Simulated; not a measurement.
```sh
dft run in.yaml --threads 2 --pin off --events-out ev --progress --plain --max-ram 4352MiB
```

```yaml
crystal:
  periodic: [false, false, false]
  atoms:
    - {symbol: N, position_ang: [-0.282609, -0.864129, 1.126811]}
    - {symbol: C, position_ang: [-0.169453, 0.670934, -0.720765]}
    - {symbol: C, position_ang: [0.577028, 0.010802, 0.339884]}
    - {symbol: C, position_ang: [-0.779201, 1.193851, -1.611941]}
    - {symbol: H, position_ang: [-1.323373, 1.666088, -2.395013]}
    - {symbol: H, position_ang: [1.438443, -0.497115, -0.121966]}
    - {symbol: H, position_ang: [0.989048, 0.777154, 1.005046]}
    - {symbol: H, position_ang: [-0.718405, -1.552995, 0.526341]}
    - {symbol: H, position_ang: [0.271381, -1.364277, 1.810776]}
basis:
  gaussian: {orbitals: def2-TZVPP}
hamiltonian: {xc: pbe0, dispersion: d4}
output: {orbitals: {seedname: orbitals}}
```

Describe the molecule in this file.

Formula C3H5N. The point group is C1. Coordination: 1 N trigonal pyramidal; 2 C linear; 1 C tetrahedral.

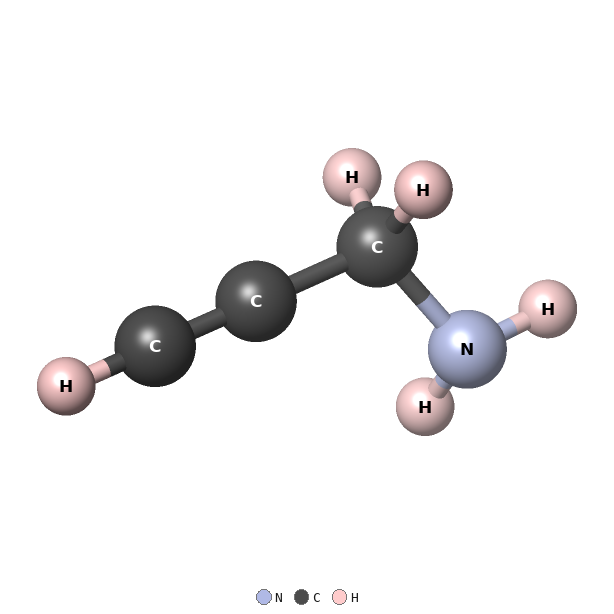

Time and hardware: the PBE0-D4/def2-TZVPP run behind this (9 atoms in its input) took 1.3 s on 2 threads of Intel Xeon 6975P-C. The host was shared with other jobs. The program was a development build.
